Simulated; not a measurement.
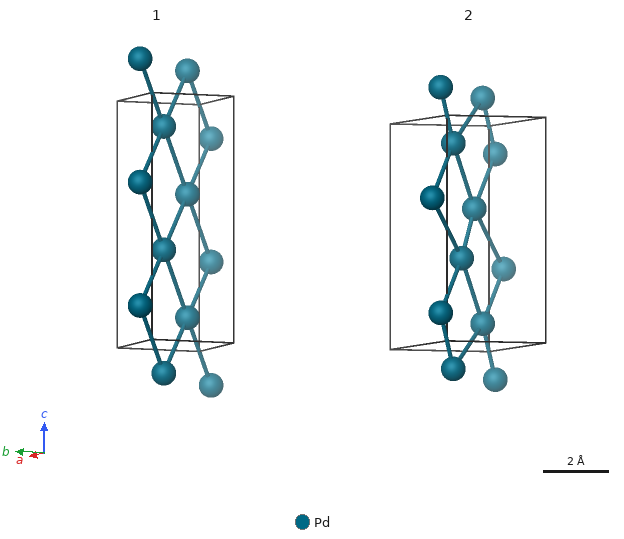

Two geometries of a crystal of Pd (built on the iodine_64 type) (coarse preliminary run), drawn at one scale. One is the start of a relaxation, the other its converged end. The picture is a ball-and-stick view of the cell of the calculation, seen from a free direction.

Method: DFT PBEsol, scalar-relativistic, plane waves, PAW. Set-up: plane-wave cutoff 420 eV; k-point mesh 6 × 6 × 4; occupations gaussian; smearing width 0.1 eV; no spin polarisation; cell and atoms relaxed; force threshold 0.04 eV/Å; at most 70 steps.

Q: Which geometry has the lower energy?

A: Structure 1 is the relaxed one. Case: iodine type (Cmce, No. 64). The largest moves relative to the cell, 0.39 Å, are those of Pd atoms. The volume changes by −7.8 %, with a = b 3.124 → 2.751 Å (−11.9 %), c 7.026 → 7.685 Å (+9.4 %), γ 66.9° → 89.8°. Some distances before and after: Pd–Pd 1.942 → 2.731 Å, Pd–Pd 3.207 → 2.737 Å, Pd–Pd 3.157 → 2.737 Å, Pd–Pd 3.124 → 2.751 Å. Among the angles between lasting bonds that change: Pd–Pd–Pd 105.2° → 89.4°, Pd–Pd–Pd 167.0° → 180.0°, Pd–Pd–Pd 169.5° → 180.0°. The space group (tolerance 0.01 Å) goes from Cmce (No. 64) to Fmmm (No. 69). After 9 accepted moves (12 points after the start) the energy has fallen by 2074 meV per atom. Largest force component: 13 eV/Å at the start, 0.00057 eV/Å at the end. Pressure: 46.92 GPa at the start and −0.11 GPa at the end. The line search rejected the trial step at point 7 of the run. The SCF was repeated twice at an unchanged geometry on a basis and grid sized afresh for the cell, which shifted the energy by 3.6 meV per atom at most.

The PBEsol cell relaxation behind this (4 atoms in its input) needed 31 s of wall time on one thread (processor not recorded). The program was a development build.
